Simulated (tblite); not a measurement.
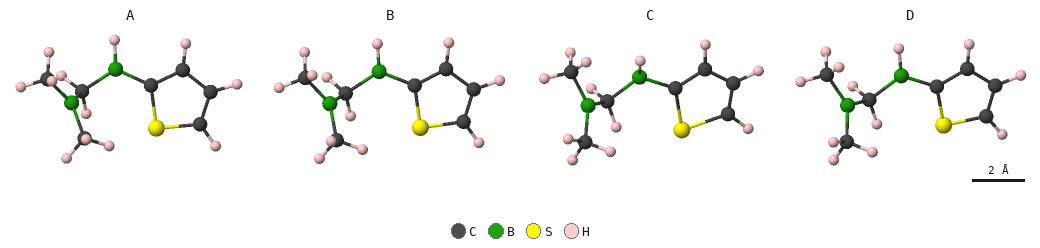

4 geometries from one relaxation of C7H12B2S, in shuffled order. Style: ball-and-stick. Shown at a tilt.

Computed with GFN2-xTB geometry optimisation, gas phase in tblite. 

**Order the frames from highest to lowest energy.**

C, D, B, A. They are steps 0, 65, 88, 151, at +32.8 kcal/mol, +1.19 kcal/mol, +0.53 kcal/mol relative to the last. The largest move after the best rigid fit is that of an H atom, 1.49 Å. Largest moves by element: H 1.49 Å, C 0.81 Å, S 0.56 Å, B 0.49 Å. Near-neighbour distances that change, for instance: C–S 1.900 → 1.709 Å, C–S 1.905 → 1.749 Å, C–C 1.350 → 1.404 Å, B–C 1.578 → 1.530 Å. Bond angles that change, for instance: C–S–C 82.9° → 92.2°, H–C–H 112.8° → 106.3°, B–C–H 107.5° → 113.8°. Groups turn about B–C by about 40°, B–C by about 30°, B–C by about 25°. The energy falls by 32.8 kcal/mol in 151 geometry steps. The run took 2.4 s on 1 thread of Arm Neoverse N1, with other jobs on the host.
